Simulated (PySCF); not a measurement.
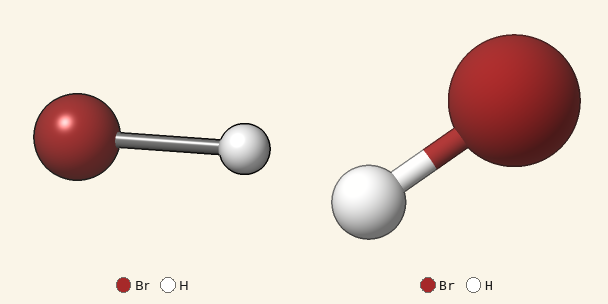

The same structure drawn twice, from different directions.

The computed structure is the end point of a PBE0-D3(BJ)/def2-SVP optimisation. No frequency run is at hand to confirm it as a minimum.

> What is the molecular formula?

HBr, 2 atoms: 1 hydrogen and 1 bromine.

> Count the bonded pairs by element.

1 Br–H.

> Which point group does it belong to?

C∞v.

Time and hardware: the PBE0-D3(BJ)/def2-SVP geometry optimisation behind this (2 atoms in its input) took 5.4 s on one thread (processor not recorded).
